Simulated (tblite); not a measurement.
**C2H5OP (SMILES O=[PH]1CC1): GFN2-xTB**

Wanted: a geometry optimisation of C2H5OP. Input form: a Python script.

The results are computed with tblite 0.8.0.

18 further runs of the same task are left out: 18 set aside as unsound or not needed.

## 1. The system as given

C2H5OP: 9 atoms, total charge 0, spin state singlet. As SMILES, `O=[PH]1CC1`. The coordinates come from a GFN2-xTB relaxation. The run starts from this shape.

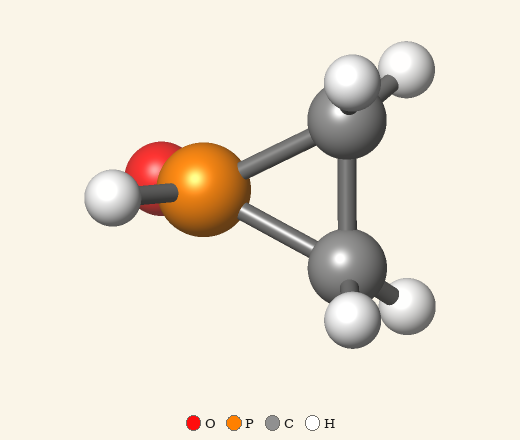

Viewed from a chosen angle; oxygen red, phosphorus orange, carbon grey, hydrogen white.

## 2. A geometry optimisation at GFN2-xTB

Input file molecule.xyz:

```xyz
9

O     -0.767560    -0.356390    -2.140950
P     -0.448910     0.367020    -0.909810
C      0.934730    -0.025490     0.170880
C     -0.482710    -0.359370     0.735760
H     -0.742400     1.713220    -0.844120
H      1.541320    -0.877200    -0.106880
H      1.483390     0.741520     0.694530
H     -0.726670    -1.411530     0.800930
H     -0.791190     0.208220     1.599660
```

Input file xtb_job.py:

```python
import json
import numpy as np
from tblite.interface import Calculator
from tblite.interface import symbols_to_numbers
from scipy.optimize import minimize

symbols = list(map(str, np.loadtxt("molecule.xyz", skiprows=2, usecols=0, dtype=str, ndmin=1)))
numbers = np.array(symbols_to_numbers(symbols))
positions = np.loadtxt("molecule.xyz", skiprows=2, usecols=(1, 2, 3), ndmin=2) / 0.52917721

calculator = Calculator("GFN2-xTB", numbers, positions, charge=0, uhf=0)
calculator.set("verbosity", 0)
calculator.set("accuracy", 0.01)
last, frames, energies, grads = [None], [], [], []

def fun(x):
    calculator.update(x.reshape(-1, 3))
    last[0] = calculator.singlepoint(last[0])
    return float(last[0].get('energy')), last[0].get('gradient').ravel()

def show(x):
    e, g = fun(x)
    frames.append(x.reshape(-1, 3).tolist())
    energies.append(e)
    grads.append(g.reshape(-1, 3).tolist())
    print(f"{len(energies) - 1:4d} {e:16.9f} {np.abs(g).max():12.3e} {np.linalg.norm(g):12.3e}")

print("step      energy/Eh       max grad     grad norm")
show(positions.ravel())
opt = minimize(fun, positions.ravel(), jac=True, method="BFGS", callback=show, options={"gtol": 3e-05, "maxiter": 500})
print("converged:", opt.success, "-", opt.message)
fun(opt.x)
sp = last[0]
final = opt.x.reshape(-1, 3)
print("final geometry (angstrom)")
for s, p in zip(symbols, final * 0.529177210903):
    print(f"{s:<2} {p[0]:12.6f} {p[1]:12.6f} {p[2]:12.6f}")
print(f"E(total): {sp.get('energy') * 627.5095:.8f} kcal/mol")
eps = np.atleast_2d(sp.get("orbital-energies")) * 27.211386
occ = np.atleast_2d(sp.get("orbital-occupations"))
filled = occ.sum(axis=0) if eps.shape[0] == 1 else occ[0]
homo = np.nonzero(filled > 0.5)[0].max()
print(f"HOMO {eps[0, homo]:.4f} eV")
if homo + 1 < eps.shape[1]:
    print(f"LUMO {eps[0, homo + 1]:.4f} eV, gap {eps[0, homo + 1] - eps[0, homo]:.4f} eV")
mu = sp.get("dipole") * 2.541746
print(f"Dipole moment: {np.linalg.norm(mu):.4f} D, components " + " ".join(f"{c:.4f}" for c in mu))
q = sp.get("charges")
print("Charges:", " ".join(f"{s}{i + 1}={c:+.4f}" for i, (s, c) in enumerate(zip(symbols, q))))
out = {k: np.asarray(sp.get(k)).tolist() for k in ("energy", "gradient", "charges", "dipole", "orbital-energies", "orbital-occupations")}
out.update(symbols=symbols, positions=(positions * 0.529177210903).tolist(), final=final.tolist(), frames=frames, step_energies=energies, grads=grads, success=bool(opt.success))
json.dump(out, open("results.json", "w"))
```

Launch:

```console
$ python xtb_job.py
```

What it wrote:

```text
step      energy/Eh       max grad     grad norm
   0    -13.398652332    2.758e-04    5.638e-04
   1    -13.398652527    1.110e-04    2.132e-04
   2    -13.398652578    1.003e-04    1.821e-04
   3    -13.398652648    9.113e-05    2.223e-04
   4    -13.398652747    1.154e-04    2.523e-04
   5    -13.398652828    8.890e-05    2.208e-04
   6    -13.398652898    8.150e-05    1.918e-04
   7    -13.398652966    8.142e-05    2.043e-04
   8    -13.398653040    1.087e-04    2.193e-04
   9    -13.398653108    1.206e-04    1.959e-04
  10    -13.398653160    8.296e-05    1.566e-04
  11    -13.398653199    6.955e-05    1.372e-04
  12    -13.398653228    5.998e-05    1.181e-04
  13    -13.398653244    4.064e-05    8.091e-05
  14    -13.398653251    3.004e-05    5.515e-05
  15    -13.398653256    2.984e-05    5.483e-05
converged: True - Optimization terminated successfully.
final geometry (angstrom)
O     -0.768034    -0.357871    -2.139150
P     -0.449026     0.367634    -0.909231
C      0.934940    -0.024893     0.171101
C     -0.482798    -0.358776     0.736280
H     -0.741902     1.713871    -0.846420
H      1.540608    -0.877149    -0.107063
H      1.483596     0.741526     0.695167
H     -0.726485    -1.411083     0.797975
H     -0.790900     0.206741     1.601342
E(total): -8407.78220553 kcal/mol
HOMO -10.8903 eV
LUMO -5.0250 eV, gap 5.8654 eV
Dipole moment: 4.0649 D, components 1.0796 1.5239 3.6105
Charges: O1=-0.3155 P2=+0.1338 C3=-0.0763 C4=-0.0763 H5=+0.0866 H6=+0.0658 H7=+0.0580 H8=+0.0658 H9=+0.0580
```

Run time: 0.76 s. Hardware: 1 thread of Intel Xeon at 2.70GHz, shared host.

The path in brief:

| step | energy from the first frame kept (eV) | largest force (eV/Å) |
| --- | --- | --- |
| 0 | 0.0000 | 0.0173 |
| 1 | 0.0000 | 0.0062 |
| 2 | 0.0000 | 0.0053 |
| 3 | 0.0000 | 0.0058 |
| 4 | 0.0000 | 0.0078 |
| 5 | 0.0000 | 0.0055 |
| 6 | 0.0000 | 0.0046 |
| 7 | 0.0000 | 0.0046 |
| 8 | 0.0000 | 0.0063 |
| 9 | 0.0000 | 0.0063 |
| 10 | 0.0000 | 0.0047 |
| 11 | 0.0000 | 0.0038 |
| 12 | 0.0000 | 0.0034 |
| 13 | 0.0000 | 0.0024 |
| 14 | 0.0000 | 0.0017 |
| 15 | 0.0000 | 0.0017 |

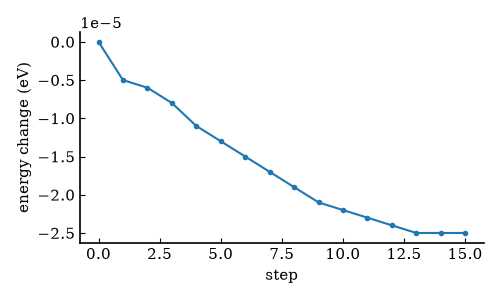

Energy along the run.

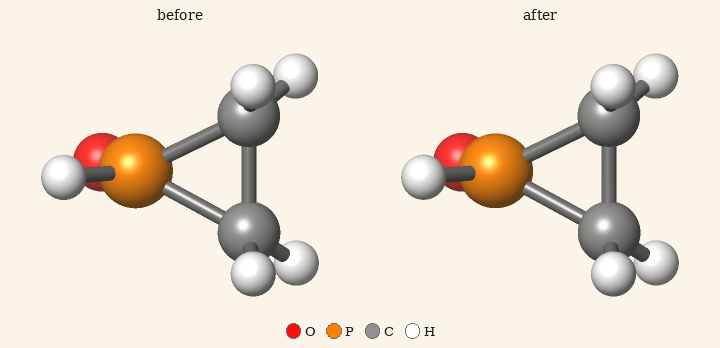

Before and after, at one scale.

After the run. Bond lengths: O1–P2 1.463 Å, P2–C3 1.799 Å, P2–C4 1.799 Å, C3–C4 1.562 Å, P2–H5 1.379 Å, C3–H6 1.082 Å, C3–H7 1.078 Å, C4–H8 1.082 Å, C4–H9 1.078 Å. Some angles: O1–P2–C3 124.4°, O1–P2–C4 124.4°, C3–P2–C4 51.5°, P2–C3–C4 64.3°, P2–C4–C3 64.3°, O1–P2–H5 118.4°, C3–P2–H5 110.4°, C4–P2–H5 110.4°, P2–C3–H6 116.6°, P2–C3–H7 121.9°.

## 3. Outcome

Level: GFN2-xTB.

```
               quantity         value
total energy at the end  -13.39865 Eh
          dipole moment        4.06 D
            HOMO energy     -10.89 eV
            LUMO energy      -5.02 eV
          HOMO–LUMO gap       5.87 eV
```

What this shows: At the final geometry: Bond lengths: O1–P2 1.463 Å, P2–C3 1.799 Å, P2–C4 1.799 Å, C3–C4 1.562 Å, P2–H5 1.379 Å, C3–H6 1.082 Å, C3–H7 1.078 Å, C4–H8 1.082 Å, C4–H9 1.078 Å. Some angles: O1–P2–C3 124.4°, O1–P2–C4 124.4°, C3–P2–C4 51.5°, P2–C3–C4 64.3°, P2–C4–C3 64.3°, O1–P2–H5 118.4°, C3–P2–H5 110.4°, C4–P2–H5 110.4°, P2–C3–H6 116.6°, P2–C3–H7 121.9°. The optimisation took 15 steps and changed the energy by -0.000 eV.
